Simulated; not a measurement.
# CH₄GaNOS: geometry optimisation

Aim: relax CH₄GaNOS at this level.

The runs use an electronic-structure code; RKS B3LYP-D4/def2-SVP.

## (1) Starting geometry

SMILES `NC(=O)[S][GaH2]`, 9 atoms, charge 0, spin multiplicity 1.

Atoms are counted from 1 here; the program's logs count them from 0.

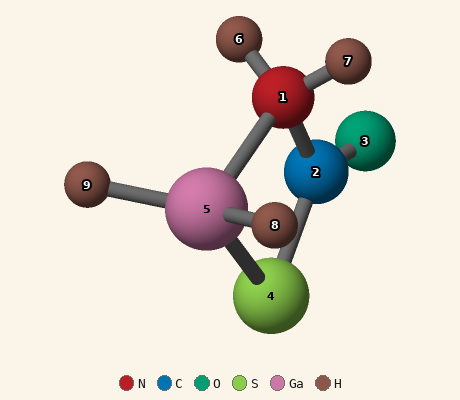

As it starts; nitrogen red, carbon blue, oxygen teal, sulfur green, gallium pink, hydrogen brown; atoms are numbered from 1 in the order of the file.

Geometry (Å):

```
N     0.76308    0.26299    0.16895
C     0.57775   -0.43834   -1.17635
O     1.51378   -0.59262   -1.92179
S    -1.10277   -0.90070   -1.33625
Ga   -1.25172    0.09533    0.80638
H     1.13878    1.20959   -0.00789
H     1.49795   -0.23417    0.69936
H    -1.27600   -0.94753    1.98341
H    -1.86086    1.54545    0.78416
```

## (2) Relaxation

Input file input.yaml:

```yaml
crystal:
  periodic: [false, false, false]
  atoms:
    - { symbol: "N", position_ang: [0.763084, 0.262987, 0.168952] }
    - { symbol: C, position_ang: [0.577749, -0.438338, -1.176349] }
    - { symbol: O, position_ang: [1.513782, -0.592621, -1.921786] }
    - { symbol: S, position_ang: [-1.102772, -0.900704, -1.336247] }
    - { symbol: Ga, position_ang: [-1.251719, 0.09533, 0.806382] }
    - { symbol: H, position_ang: [1.138781, 1.209592, -0.007894] }
    - { symbol: H, position_ang: [1.497955, -0.234167, 0.699364] }
    - { symbol: H, position_ang: [-1.275997, -0.947528, 1.983407] }
    - { symbol: H, position_ang: [-1.860864, 1.545449, 0.78416] }
basis:
  gaussian: { orbitals: def2-SVP }
hamiltonian:
  xc: { name: B3LYP }
  dispersion: d4
output:
  forces: true
relax:
  f_tol: 0.003
  max_steps: 120
```

Launch:

```bash
> dft run input.yaml --threads 1 --pin off --max-ram 2560MiB --backend cpu --events-out ev --progress --plain --runs-dir out
```

The program printed (excerpt; [...] marks lines left out):

```text
Warning: RAYON_NUM_THREADS=1 ignored (pool sized by the plan → 1); use --threads N
[...]
Functional definition: B3LYP
[...]
1192 factors; integrals over basis functions are off by at most 2.7e-4 eV
[...]
mean field -67841.82684310 eV, -2493.1411516422 hartree, gradient 1.2e-5 eV, S^2 0.000000; 0 other end points of the search recorded, 0 dependent functions left out
[...]
reference -67841.82708611 eV, -2493.1411605724 hartree; 36, 36 occupied and 76, 76 virtual orbitals, 1192 factors
relax step   1: F+E_penalty+E_count = -67842.24186494 eV  Δ(F+E_penalty+E_count) = +0.000e0 eV  max|allowed force component| = 7.551e-1 eV/Å  Δτ_max = 0.0000 Å  (29 SCF iters, accepted)
[...]
relax step   6: F+E_penalty+E_count = -67842.25269431 eV  Δ(F+E_penalty+E_count) = -6.260e-6 eV  max|allowed force component| = 4.985e-3 eV/Å  Δτ_max = 0.0005 Å  (21 SCF iters, accepted)
[...]
relax step   7: F+E_penalty+E_count = -67842.25269757 eV  Δ(F+E_penalty+E_count) = -3.262e-6 eV  max|allowed force component| = 1.961e-3 eV/Å  Δτ_max = 0.0034 Å  (24 SCF iters, accepted)
1192 factors; integrals over basis functions are off by at most 2.7e-4 eV
[...]
mean field -67841.83685341 eV, -2493.1415195141 hartree, gradient 2.7e-5 eV, S^2 0.000000; 1 other end points of the search recorded, 0 dependent functions left out
[...]
reference -67841.83709588 eV, -2493.1415284249 hartree; 36, 36 occupied and 76, 76 virtual orbitals, 1192 factors
Total energy: -67842.25294005 eV, -2493.1568104161 hartree
Atom 0 at     0.763254     0.261465     0.162828 Å, force     0.000511    -0.000338     0.001007 eV/Å
Atom 1 at     0.579923    -0.436217    -1.173613 Å, force     0.000844    -0.000737    -0.000198 eV/Å
Atom 2 at     1.509982    -0.583898    -1.910208 Å, force    -0.000435     0.000607    -0.000219 eV/Å
Atom 3 at    -1.095821    -0.903054    -1.338514 Å, force     0.000051    -0.000603     0.000733 eV/Å
Atom 4 at    -1.253069     0.093924     0.803750 Å, force    -0.000547     0.001961    -0.001243 eV/Å
Atom 5 at     1.139523     1.199975    -0.010751 Å, force    -0.001436    -0.000537     0.001479 eV/Å
Atom 6 at     1.488243    -0.235366     0.691942 Å, force     0.001029    -0.000845    -0.001291 eV/Å
Atom 7 at    -1.274797    -0.934763     1.983429 Å, force     0.000839     0.000355    -0.000365 eV/Å
Atom 8 at    -1.857240     1.537933     0.791127 Å, force    -0.000856     0.000139     0.000097 eV/Å
Dipole moment:     0.326654     0.343117     0.537803 e Å
```

Run time: 1.7 min. Hardware: 1 thread of AMD EPYC (Zen 3), shared host; peak memory 0.29 GiB.

Step by step:

```tsv
step	energy from step 1 (eV)	largest force component (eV/Å)
1	0.0000	0.7551
2	-0.0102	0.1060
3	-0.0095	0.1546
4	-0.0104	0.0847
5	-0.0108	0.0111
6	-0.0108	0.0050
7	-0.0108	0.0020
```

Bond lengths before and after, largest changes first:

```tsv
bond	before (Å)	after (Å)	change (Å)
C2–O3	1.206	1.196	-0.011
N1–C2	1.528	1.519	-0.010
N1–H7	1.034	1.026	-0.008
N1–H6	1.034	1.026	-0.008
Ga5–H9	1.573	1.565	-0.008
Ga5–H8	1.573	1.565	-0.007
C2–S4	1.750	1.747	-0.003
N1–Ga5	2.120	2.122	+0.002
```

## (3) Results

| quantity | value |
| --- | --- |
| energy gained | 0.0108 eV |
| root mean square move | 0.010 Å |
| dipole moment | 3.44 D |

Bond lengths: N1–C2 1.519 Å, N1–Ga5 2.122 Å, N1–H6 1.026 Å, N1–H7 1.026 Å, C2–O3 1.196 Å, C2–S4 1.747 Å, S4–Ga5 2.368 Å, Ga5–H8 1.565 Å, Ga5–H9 1.565 Å. Angles: C2–N1–Ga5 96.6°, C2–N1–H6 108.4°, C2–N1–H7 108.5°, Ga5–N1–H6 118.1°, Ga5–N1–H7 118.5°, H6–N1–H7 105.7°, N1–C2–O3 120.3°, N1–C2–S4 108.8°, O3–C2–S4 130.9°, C2–S4–Ga5 82.3°, N1–Ga5–S4 72.4°, N1–Ga5–H8 107.0°, N1–Ga5–H9 106.9°, S4–Ga5–H8 114.0°, S4–Ga5–H9 114.0°, H8–Ga5–H9 127.4°. No frequencies were computed here.
